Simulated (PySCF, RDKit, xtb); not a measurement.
# Which structure has the formula CH5LiSn?, part 3 of 3

Only the formula CH5LiSn is given. Aim: find the structure of lowest free energy at 298.15 K, then its properties.

xtb, the unnamed code and PySCF; isolated molecules. The steps go on from the part before.

## Step 11: Putting it together

Energies in kcal/mol from c254a; G adds the thermal terms to the CCSD(T)/def2-TZVP energy.

| label | SMILES | spin | PBE0-D3(BJ)/def2-SVP | HF/def2-TZVP | MP2/def2-TZVP | CCSD(T)/def2-TZVP | G | share at equilibrium | T1 |
| --- | --- | --- | --- | --- | --- | --- | --- | --- | --- |
| c254a | [H]1[CH2][Sn]2[H][Li]1[H]2 ‡ | singlet | 0.0 | 0.0 | 0.0 | 0.0 | 0.0 | 100.0 % | 0.015 |
| c878a | [Li][SnH2][CH3] | singlet | 12.8 | 4.7 | 9.0 | 8.4 | 11.4 | < 0.1 % | 0.014 |

‡ marks the bonded skeleton alone, with all bonds drawn single: no Lewis structure was assigned that passes a check against the bond lengths.

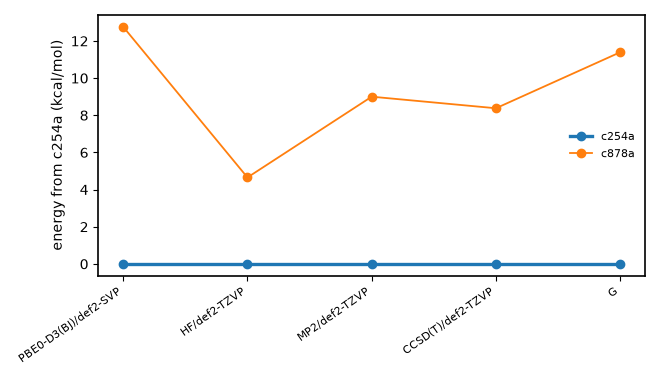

The finalists at each level, measured from c254a.

Lowest found: c254a, `[H]1[CH2][Sn]2[H][Li]1[H]2` ‡, a singlet. Bond lengths: C1–Sn3 2.322 Å, C1–H4 1.116 Å, C1–H5 1.101 Å, C1–H6 1.101 Å, Sn3–H7 1.867 Å, Sn3–H8 1.867 Å. Some angles: C1–Sn3–H7 85.2°, C1–Sn3–H8 85.2°, Sn3–C1–H4 125.9°, Sn3–C1–H5 106.4°, Sn3–C1–H6 106.4°, H7–Sn3–H8 80.6°, H4–C1–H5 104.7°. H7 bridges Li2 and Sn3 (1.863 and 1.867 Å); H8 bridges Li2 and Sn3 (1.861 and 1.867 Å).

```xyz
8

C    -0.3603    0.1677    0.9454
Li    1.3703    1.6097    1.0237
Sn   -0.2145    1.5511   -0.9133
H     0.3292    0.1758    1.8223
H    -0.3213   -0.8658    0.5683
H    -1.3608    0.3296    1.3752
H     0.2200    2.8908    0.3115
H     1.6261    1.2647   -0.7866
```

‡ marks the bonded skeleton alone, with all bonds drawn single: no Lewis structure was assigned that passes a check against the bond lengths.

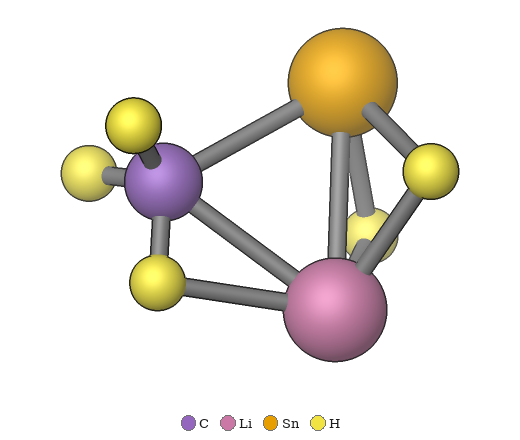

The lowest structure found, seen from a chosen angle (carbon purple, lithium pink, tin amber, hydrogen yellow).

## Step 12: Density, orbitals and dipole (PBE0/def2-TZVPD)

run.py reads:

```python
# CH5LiSn
from pyscf import gto, dft

mol = gto.Mole()
mol.atom = [
    ('C', (-0.360343, 0.167743, 0.945412)),
    ('Li', (1.370259, 1.609676, 1.023737)),
    ('Sn', (-0.214491, 1.551095, -0.913308)),
    ('H', (0.329175, 0.175789, 1.822348)),
    ('H', (-0.321294, -0.865838, 0.568261)),
    ('H', (-1.360844, 0.329641, 1.375214)),
    ('H', (0.220022, 2.890812, 0.311517)),
    ('H', (1.626064, 1.264683, -0.786643)),
]
mol.ecp = {'Sn': 'def2-svp'}
mol.verbose = 3
mol.basis = 'def2-tzvpd'
mol.max_memory = 3720
mol.build()

mf = dft.RKS(mol)
mf.xc = 'pbe0'
mf = mf.density_fit(auxbasis='def2-universal-jkfit')
mf.max_cycle = 100
mf.grids.level = 3
mf.conv_tol = 1e-09
mf.kernel()
if not mf.converged:
    mf = mf.newton().run(mf.mo_coeff, mf.mo_occ)

energy = mf.e_tot
print('Final energy', energy)
grad = mf.nuc_grad_method().kernel()
mf.analyze()
```

Run with:

```sh
$ OMP_NUM_THREADS=2 python run.py
```

The program printed:

```text
converged SCF energy = -262.884773647824
Final energy -262.8847736478241
--------------- DFRKS gradients ---------------
         x                y                z
0 C     0.0025984230     0.0034089202    -0.0016963767
1 Li     0.0004080899    -0.0002184413     0.0007389076
2 Sn    -0.0023304029     0.0006973857    -0.0040159126
3 H     0.0029168214     0.0001749091     0.0034696472
4 H    -0.0000004108    -0.0053438716    -0.0019671068
5 H    -0.0052329440     0.0006822651     0.0020692173
6 H     0.0003919713     0.0008040642     0.0009778049
7 H     0.0013114317    -0.0002146195     0.0003659926
----------------------------------------------
**** MO energy ****
MO #1   energy= -10.2080345443039  occ= 2
MO #2   energy= -5.09169409830646  occ= 2
MO #3   energy= -3.42489673551572  occ= 2
MO #4   energy= -3.42453149187781  occ= 2
MO #5   energy= -3.41995802265909  occ= 2
MO #6   energy= -2.02660085072808  occ= 2
MO #7   energy= -0.989358035388557 occ= 2
MO #8   energy= -0.988868642416279 occ= 2
MO #9   energy= -0.985632770888167 occ= 2
MO #10  energy= -0.985443611966666 occ= 2
MO #11  energy= -0.983458376369538 occ= 2
MO #12  energy= -0.695076215298593 occ= 2
MO #13  energy= -0.468934897514734 occ= 2
MO #14  energy= -0.411283613513092 occ= 2
MO #15  energy= -0.400409488881062 occ= 2
MO #16  energy= -0.278355815008293 occ= 2
MO #17  energy= -0.271456789263723 occ= 2
MO #18  energy= -0.223255674240491 occ= 2
MO #19  energy= -0.0401603171578913 occ= 0
MO #20  energy= -0.00322157045364203 occ= 0
MO #21  energy= -0.00142981396708994 occ= 0
MO #22  energy= 0.0178599420608578 occ= 0
MO #23  energy= 0.0225367623142546 occ= 0
MO #24  energy= 0.0299485976662478 occ= 0
MO #25  energy= 0.0482569453525663 occ= 0
MO #26  energy= 0.0601523808454961 occ= 0
MO #27  energy= 0.0688934949134184 occ= 0
MO #28  energy= 0.0820342937309564 occ= 0
MO #29  energy= 0.0874580744937938 occ= 0
MO #30  energy= 0.0967223389477868 occ= 0
MO #31  energy= 0.0971114584231925 occ= 0
MO #32  energy= 0.106200690032469  occ= 0
MO #33  energy= 0.119345961148593  occ= 0
MO #34  energy= 0.12718375988567   occ= 0
MO #35  energy= 0.130246048533267  occ= 0
MO #36  energy= 0.13859635971935   occ= 0
MO #37  energy= 0.139527951450383  occ= 0
MO #38  energy= 0.149282327544191  occ= 0
MO #39  energy= 0.165449110590429  occ= 0
MO #40  energy= 0.172592696442783  occ= 0
MO #41  energy= 0.184899503098029  occ= 0
MO #42  energy= 0.201764144651051  occ= 0
MO #43  energy= 0.214388908889598  occ= 0
MO #44  energy= 0.230827969682327  occ= 0
MO #45  energy= 0.242710178291087  occ= 0
MO #46  energy= 0.257094719473073  occ= 0
MO #47  energy= 0.272205203181666  occ= 0
MO #48  energy= 0.278555486606516  occ= 0
MO #49  energy= 0.284848714777001  occ= 0
MO #50  energy= 0.287991944458842  occ= 0
MO #51  energy= 0.30195699367264   occ= 0
MO #52  energy= 0.304585076460024  occ= 0
MO #53  energy= 0.315481549954082  occ= 0
MO #54  energy= 0.320063222589949  occ= 0
MO #55  energy= 0.324476804986849  occ= 0
MO #56  energy= 0.334505435528316  occ= 0
MO #57  energy= 0.350467986981833  occ= 0
MO #58  energy= 0.357040483318144  occ= 0
MO #59  energy= 0.366365707133453  occ= 0
MO #60  energy= 0.3849556283723    occ= 0
MO #61  energy= 0.40680066588323   occ= 0
MO #62  energy= 0.415683475587082  occ= 0
MO #63  energy= 0.424658177365758  occ= 0
MO #64  energy= 0.432760279719717  occ= 0
MO #65  energy= 0.440745829333471  occ= 0
MO #66  energy= 0.451691373611293  occ= 0
MO #67  energy= 0.479385417835857  occ= 0
MO #68  energy= 0.493371309212158  occ= 0
MO #69  energy= 0.513314652464215  occ= 0
MO #70  energy= 0.543201841056073  occ= 0
MO #71  energy= 0.563618025039446  occ= 0
MO #72  energy= 0.583942048772251  occ= 0
MO #73  energy= 0.617014579346165  occ= 0
MO #74  energy= 0.642732809059147  occ= 0
MO #75  energy= 0.697020209230772  occ= 0
MO #76  energy= 0.698761765969739  occ= 0
MO #77  energy= 0.719363340837759  occ= 0
MO #78  energy= 0.739169341157096  occ= 0
MO #79  energy= 0.740281434526452  occ= 0
MO #80  energy= 0.815891744219446  occ= 0
MO #81  energy= 0.820392912142388  occ= 0
MO #82  energy= 0.833486957435009  occ= 0
MO #83  energy= 0.83600775613406   occ= 0
MO #84  energy= 0.867627126885926  occ= 0
MO #85  energy= 0.91847687778861   occ= 0
MO #86  energy= 0.934005549358732  occ= 0
MO #87  energy= 0.975597926198144  occ= 0
MO #88  energy= 1.0169404210642    occ= 0
MO #89  energy= 1.05466175288251   occ= 0
MO #90  energy= 1.06883908340294   occ= 0
MO #91  energy= 1.0792488583799    occ= 0
MO #92  energy= 1.11179570841498   occ= 0
MO #93  energy= 1.11306528931103   occ= 0
MO #94  energy= 1.16611920342268   occ= 0
MO #95  energy= 1.21421376633584   occ= 0
MO #96  energy= 1.27039805690439   occ= 0
MO #97  energy= 1.29460835659506   occ= 0
MO #98  energy= 1.31453343486685   occ= 0
MO #99  energy= 1.3361950164803    occ= 0
MO #100 energy= 1.35519891202578   occ= 0
MO #101 energy= 1.63249070602535   occ= 0
MO #102 energy= 1.66117723356058   occ= 0
MO #103 energy= 1.67629370267219   occ= 0
MO #104 energy= 1.71697551934074   occ= 0
MO #105 energy= 1.77165041362102   occ= 0
MO #106 energy= 1.78297079357712   occ= 0
MO #107 energy= 1.81678082786136   occ= 0
MO #108 energy= 1.83995116198465   occ= 0
MO #109 energy= 1.85920035721655   occ= 0
MO #110 energy= 1.97651623501809   occ= 0
MO #111 energy= 1.97695571799537   occ= 0
MO #112 energy= 1.99259693809738   occ= 0
MO #113 energy= 2.13548037126095   occ= 0
MO #114 energy= 2.17394671876973   occ= 0
MO #115 energy= 2.21324532710567   occ= 0
MO #116 energy= 2.23854919772406   occ= 0
MO #117 energy= 2.26522462057248   occ= 0
MO #118 energy= 2.40271095553222   occ= 0
MO #119 energy= 2.41909876822093   occ= 0
MO #120 energy= 2.4239472727672    occ= 0
MO #121 energy= 2.47367136651414   occ= 0
MO #122 energy= 2.47661544421271   occ= 0
MO #123 energy= 2.51676149291337   occ= 0
MO #124 energy= 2.55506578416647   occ= 0
MO #125 energy= 2.5713630120846    occ= 0
MO #126 energy= 2.63407786190076   occ= 0
MO #127 energy= 2.63737514445562   occ= 0
MO #128 energy= 2.69796968686994   occ= 0
MO #129 energy= 2.7511845161456    occ= 0
MO #130 energy= 2.84238030855295   occ= 0
MO #131 energy= 2.84838519600337   occ= 0
MO #132 energy= 2.9917026371084    occ= 0
MO #133 energy= 3.09131825432132   occ= 0
MO #134 energy= 3.22906852713107   occ= 0
MO #135 energy= 3.26185218565764   occ= 0
MO #136 energy= 3.26354842238449   occ= 0
MO #137 energy= 3.28888810954849   occ= 0
MO #138 energy= 3.3097529131508    occ= 0
MO #139 energy= 3.43591141356014   occ= 0
MO #140 energy= 3.61125509839699   occ= 0
MO #141 energy= 3.64318638680654   occ= 0
MO #142 energy= 3.73099653876969   occ= 0
MO #143 energy= 4.35694294394172   occ= 0
MO #144 energy= 4.35717773986482   occ= 0
MO #145 energy= 4.47744938164844   occ= 0
MO #146 energy= 5.94283461312758   occ= 0
MO #147 energy= 6.01640947739526   occ= 0
MO #148 energy= 6.12539092035075   occ= 0
MO #149 energy= 14.6110243225431   occ= 0
MO #150 energy= 22.3030496910348   occ= 0
MO #151 energy= 36.3905384446396   occ= 0
MO #152 energy= 37.0200454330362   occ= 0
MO #153 energy= 37.0680551765472   occ= 0
MO #154 energy= 37.1831119484306   occ= 0
MO #155 energy= 113.67677348334    occ= 0

WARN: Weak orthogonality for localized orbitals 1.0730330096198939e-09

 ** Mulliken atomic charges  **
charge of    0C =     -1.20599
charge of    1Li =      0.66145
charge of    2Sn =      1.78272
charge of    3H =      0.05232
charge of    4H =      0.10598
charge of    5H =      0.10558
charge of    6H =     -0.75135
charge of    7H =     -0.75072
Dipole moment(X, Y, Z, Debye):  2.23415, -0.34697,  3.36850
```

It took 39 s on 2 threads of Intel Xeon at 2.50GHz (Skylake/Cascade Lake), shared host; peak memory 1.3 GiB.

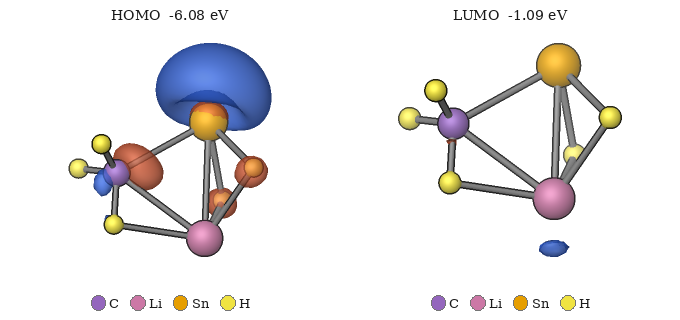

Frontier orbitals of this run, surfaces at ±0.2 Å^-3/2.

## Step 13: Electronic excitations (TD-B3LYP/def2-SVPD)

An in-house driver calls PySCF's response routines at TD-B3LYP/def2-SVPD; it has no typed input.

The program printed:

```text
coarse grid: 30656 points
cycle   1  E = -261.1777505400  dE = -2.140e+01  |g| = 2.682e+00  |ddm| = 1.167e+01
cycle   2  E = -233.4154155610  dE =  2.776e+01  |g| = 1.055e+01  |ddm| = 3.045e+01
cycle   3  E = -262.8962497224  dE = -2.948e+01  |g| = 5.400e-01  |ddm| = 2.873e+01
cycle   4  E = -262.9771522276  dE = -8.090e-02  |g| = 1.554e-01  |ddm| = 1.063e+00
cycle   5  E = -262.9838624403  dE = -6.710e-03  |g| = 8.626e-02  |ddm| = 2.860e-01
cycle   6  E = -262.9859122853  dE = -2.050e-03  |g| = 2.347e-02  |ddm| = 1.102e-01
cycle   7  E = -262.9861136920  dE = -2.014e-04  |g| = 4.717e-03  |ddm| = 4.034e-02
cycle   8  E = -262.9861227686  dE = -9.077e-06  |g| = 5.439e-04  |ddm| = 8.791e-03
final grid: 62960 points
cycle   9  E = -262.9861663990  dE = -9.617e-08  |g| = 3.436e-04  |ddm| = 3.534e-03
cycle  10  E = -262.9861664115  dE = -1.259e-08  |g| = 2.823e-04  |ddm| = 1.223e-03
cycle  11  E = -262.9861664343  dE = -2.280e-08  |g| = 6.715e-05  |ddm| = 5.325e-04
cycle  12  E = -262.9861664356  dE = -1.271e-09  |g| = 5.810e-06  |ddm| = 7.421e-05
cycle  13  E = -262.9861664356  dE = -1.296e-11  |g| = 1.304e-06  |ddm| = 1.185e-05
converged SCF energy = -262.9861664356

Static polarisability (au): isotropic 77.978, principal 68.567 79.628 85.739

Singlet excitations
state   eV       nm        f      main configurations
  1   3.8698    320.4   0.03956   H->L 0.99
  2   5.0290    246.5   0.04529   H-1->L 0.97
  3   5.0673    244.7   0.07567   H->L+1 0.93
  4   5.1249    241.9   0.08862   H->L+2 0.95
  5   5.1702    239.8   0.05525   H-2->L 0.95
  6   5.6277    220.3   0.08956   H->L+3 0.85, H->L+4 0.14
  7   5.8675    211.3   0.00052   H->L+5 0.66, H-1->L+1 0.33
  8   5.8997    210.2   0.02387   H->L+4 0.71, H-1->L+2 0.11, H->L+3 0.10

Triplet excitations (Tamm-Dancoff, eV): 3.6193 4.0951 4.5194
```

It took 15 s on 2 threads of Intel Xeon at 2.50GHz (Skylake/Cascade Lake), shared host; peak memory 0.42 GiB.

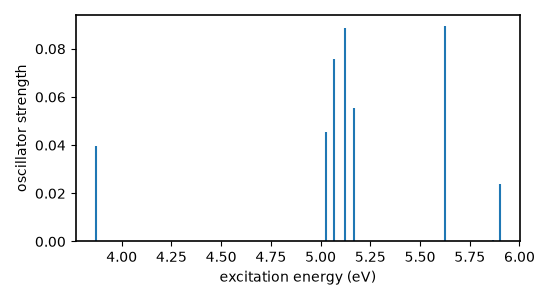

Vertical excitations as sticks.

The roots found:

| excited state | energy (eV) | strength |
| --- | --- | --- |
| 1 | 3.870 | 0.0396 |
| 2 | 5.029 | 0.0453 |
| 3 | 5.067 | 0.0757 |
| 4 | 5.125 | 0.0886 |
| 5 | 5.170 | 0.0553 |
| 6 | 5.628 | 0.0896 |
| 7 | 5.867 | 0.0005 |
| 8 | 5.900 | 0.0239 |

## Step 14: The cation at the same geometry (PBE0/def2-TZVPD)

calc.py reads:

```python
from pyscf import gto, dft

mol = gto.M(
    atom=[
    ('C', (-0.360343, 0.167743, 0.945412)),
    ('Li', (1.370259, 1.609676, 1.023737)),
    ('Sn', (-0.214491, 1.551095, -0.913308)),
    ('H', (0.329175, 0.175789, 1.822348)),
    ('H', (-0.321294, -0.865838, 0.568261)),
    ('H', (-1.360844, 0.329641, 1.375214)),
    ('H', (0.220022, 2.890812, 0.311517)),
    ('H', (1.626064, 1.264683, -0.786643)),
],
    spin=1,
    verbose=3,
    charge=1,
    max_memory=3720,
    basis='def2-tzvpd',
    ecp={'Sn': 'def2-svp'},
)

calc0 = dft.UKS(mol, xc='pbe0')
calc0 = calc0.density_fit(auxbasis='def2-universal-jkfit')
calc0.conv_tol = 1e-09
calc0.max_cycle = 100
calc0.grids.level = 3
calc0.kernel()
if not calc0.converged:
    calc0 = calc0.newton().run(calc0.mo_coeff, calc0.mo_occ)
for _ in range(3):
    mo, _, stable, _ = calc0.stability(return_status=True)
    if stable:
        break
    calc0.kernel(calc0.make_rdm1(mo, calc0.mo_occ))

etot = calc0.e_tot
print('Final energy', etot)
```

Run with:

```sh
$ OMP_NUM_THREADS=2 python calc.py
```

The program printed:

```text
WARN: HOMO -0.690713549693795 >= LUMO -0.690713549693795

converged SCF energy = -262.588324680224  <S^2> = 0.75344233  2S+1 = 2.0034394
<class 'pyscf.df.df_jk.DFUKS'> wavefunction is stable in the internal stability analysis
Final energy -262.5883246802241
```

It took 3.7 min on 2 threads of Intel Xeon at 2.50GHz (Skylake/Cascade Lake), shared host; peak memory 0.71 GiB.

## Step 15: The anion at the same geometry (PBE0/def2-TZVPD)

run.py reads:

```python
from pyscf import gto, dft

system = gto.M(
    atom=[
    ('C', (-0.360343, 0.167743, 0.945412)),
    ('Li', (1.370259, 1.609676, 1.023737)),
    ('Sn', (-0.214491, 1.551095, -0.913308)),
    ('H', (0.329175, 0.175789, 1.822348)),
    ('H', (-0.321294, -0.865838, 0.568261)),
    ('H', (-1.360844, 0.329641, 1.375214)),
    ('H', (0.220022, 2.890812, 0.311517)),
    ('H', (1.626064, 1.264683, -0.786643)),
],
    verbose=3,
    charge=-1,
    max_memory=3720,
    ecp={'Sn': 'def2-svp'},
    spin=1,
    basis='def2-tzvpd',
)

mf = dft.UKS(system)
mf.xc = 'pbe0'
mf = mf.density_fit(auxbasis='def2-universal-jkfit')
mf.conv_tol = 1e-09
mf.grids.level = 3
mf.max_cycle = 100
mf.kernel()
if not mf.converged:
    mf = mf.newton().run(mf.mo_coeff, mf.mo_occ)
for _ in range(3):
    mo, _, stable, _ = mf.stability(return_status=True)
    if stable:
        break
    mf.kernel(mf.make_rdm1(mo, mf.mo_occ))

etot = mf.e_tot
print('E = %.10f Eh' % etot)
```

Run with:

```sh
$ OMP_NUM_THREADS=2 python run.py
```

The program printed:

```text
WARN: HOMO -0.477324096697114 >= LUMO -0.477324096697114

converged SCF energy = -262.894366592072  <S^2> = 0.75028261  2S+1 = 2.0002826
<class 'pyscf.df.df_jk.DFUKS'> wavefunction is stable in the internal stability analysis
E = -262.8943665921 Eh
```

It took 3.1 min on 2 threads of Intel Xeon at 2.50GHz (Skylake/Cascade Lake), shared host; peak memory 0.7 GiB.

## Step 16: The triplet at the same geometry (PBE0/def2-TZVPD)

input.py reads:

```python
from pyscf import gto, dft

system = gto.M(
    atom='''
C     -0.360343     0.167743     0.945412
Li     1.370259     1.609676     1.023737
Sn    -0.214491     1.551095    -0.913308
H      0.329175     0.175789     1.822348
H     -0.321294    -0.865838     0.568261
H     -1.360844     0.329641     1.375214
H      0.220022     2.890812     0.311517
H      1.626064     1.264683    -0.786643
''',
    spin=2,
    verbose=3,
    ecp={'Sn': 'def2-svp'},
    charge=0,
    basis='def2-tzvpd',
    max_memory=3720,
)

myscf = dft.UKS(system, xc='pbe0')
myscf = myscf.density_fit(auxbasis='def2-universal-jkfit')
myscf.max_cycle = 100
myscf.conv_tol = 1e-09
myscf.grids.level = 3
myscf.kernel()
if not myscf.converged:
    myscf = myscf.newton().run(myscf.mo_coeff, myscf.mo_occ)
for _ in range(3):
    mo, _, stable, _ = myscf.stability(return_status=True)
    if stable:
        break
    myscf.kernel(myscf.make_rdm1(mo, myscf.mo_occ))

e_tot = myscf.e_tot
print('E = %.10f Eh' % e_tot)
```

Run with:

```sh
$ OMP_NUM_THREADS=2 python input.py
```

The program printed:

```text
WARN: HOMO -0.477324096697113 >= LUMO -0.690713549693795

WARN: HOMO -0.127172157467026 >= LUMO -0.29328878911803

WARN: HOMO -0.0765981937785316 >= LUMO -0.14084782402319

WARN: HOMO -0.0977783923446811 >= LUMO -0.172730571182887

WARN: HOMO -0.100430295100409 >= LUMO -0.176801628408814

WARN: HOMO -0.104540607598485 >= LUMO -0.183260489697673

WARN: HOMO -0.106858259405794 >= LUMO -0.187405354205135

WARN: HOMO -0.106902669381574 >= LUMO -0.189604204812801

WARN: HOMO -0.106657110306308 >= LUMO -0.189427735953442

WARN: HOMO -0.106859618499715 >= LUMO -0.190372400214061

WARN: HOMO -0.106826467684419 >= LUMO -0.190203254330578

WARN: HOMO -0.106866129562352 >= LUMO -0.190227631518249

WARN: HOMO -0.106879230910424 >= LUMO -0.190223468241914

WARN: HOMO -0.106867094477382 >= LUMO -0.190175830808064

WARN: HOMO -0.106868142852825 >= LUMO -0.190170547732738

WARN: HOMO -0.106868318382322 >= LUMO -0.190171389005538

WARN: HOMO -0.106868191249525 >= LUMO -0.190169927058804

WARN: HOMO -0.106868195902889 >= LUMO -0.190170605273401

WARN: HOMO -0.106868396801657 >= LUMO -0.19017113568046

WARN: HOMO -0.106868364660219 >= LUMO -0.190171432003339

WARN: HOMO -0.106868282825264 >= LUMO -0.190170644581057

converged SCF energy = -262.74773892157  <S^2> = 2.0044415  2S+1 = 3.0029595
<class 'pyscf.df.df_jk.DFUKS'> wavefunction is stable in the internal stability analysis
E = -262.7477389216 Eh
```

It took 4.1 min on 2 threads of Intel Xeon at 2.50GHz (Skylake/Cascade Lake), shared host; peak memory 0.7 GiB.

## Step 17: Stability of the closed-shell solution (PBE0/def2-SVP)

start.xyz reads:

```xyz
8
CH5LiSn
C     -0.360343     0.167743     0.945412
Li     1.370259     1.609676     1.023737
Sn    -0.214491     1.551095    -0.913308
H      0.329175     0.175789     1.822348
H     -0.321294    -0.865838     0.568261
H     -1.360844     0.329641     1.375214
H      0.220022     2.890812     0.311517
H      1.626064     1.264683    -0.786643
```

calc.py reads:

```python
# CH5LiSn
from pyscf import gto, dft

mol = gto.Mole()
mol.atom = 'start.xyz'
mol.ecp = {'Sn': 'def2-svp'}
mol.max_memory = 3720
mol.verbose = 3
mol.basis = 'def2-svp'
mol.charge = 0
mol.build()

mf = dft.RKS(mol, xc='pbe0')
mf = mf.density_fit(auxbasis='def2-universal-jkfit')
mf.grids.level = 3
mf.max_cycle = 100
mf.kernel()
if not mf.converged:
    mf = mf.newton().run(mf.mo_coeff, mf.mo_occ)

e_final = mf.e_tot
print('Final energy', e_final)
mo_i, mo_e, stable_i, stable_e = mf.stability(internal=True, external=True, return_status=True)
print('stable: internal', stable_i, 'external', stable_e)
```

Run with:

```sh
$ OMP_NUM_THREADS=2 python calc.py
```

The program printed:

```text
converged SCF energy = -262.826158368333
Final energy -262.8261583683329
<class 'pyscf.df.df_jk.DFRKS'> wavefunction is stable in the internal stability analysis
<class 'pyscf.df.df_jk.DFRKS'> wavefunction is stable in the real -> complex stability analysis
<class 'pyscf.df.df_jk.DFRKS'> wavefunction is stable in the RHF/RKS -> UHF/UKS stability analysis
stable: internal True external True
```

Wall time 79 s (2 threads of Intel Xeon at 2.50GHz (Skylake/Cascade Lake), shared host); peak memory 0.46 GiB.

## Step 18: Summary of results

This closing draws on all 3 parts.

| quantity | value |
| --- | --- |
| lowest structure found | hydrogen-bridged, singlet |
| next finalist | [Li][SnH2][CH3], singlet, 11.4 kcal/mol higher in G |
| share at equilibrium, among the finalists | 100.0 % |
| funnel | 21 starts, 15 minima at GFN2-xTB from these starts (18 with those found later), 10 screening runs, 3 relaxed, 2 ranked |
| lowest excitation (TD-B3LYP/def2-SVPD) | 3.87 eV (f = 0.040) |
| strongest of the states computed, same level | 5.63 eV (f = 0.090) |
| lowest triplet excitation, same level, Tamm-Dancoff | 3.62 eV |

In words: The search ends on a hydrogen-bridged structure, in which H7 bridges Li2 and Sn3 (1.863 and 1.867 Å); H8 bridges Li2 and Sn3 (1.861 and 1.867 Å). The next finalist is drawn with the same bonds, or is the same ion pair with the metal elsewhere. PBE0-D3(BJ)/def2-SVP, HF/def2-TZVP and MP2/def2-TZVP already put its bonding pattern lowest among the structures in one piece. Spin-orbit coupling, which matters for elements this heavy, is left out. The search is not exhaustive (a finite list of starts, one conformer a finalist), so a lower isomer can't be ruled out. Patterns outside the rules of the enumeration were met only by chance. Bonds to the alkali or alkaline-earth atom are largely ionic, and its place along soft bends is ill-defined.
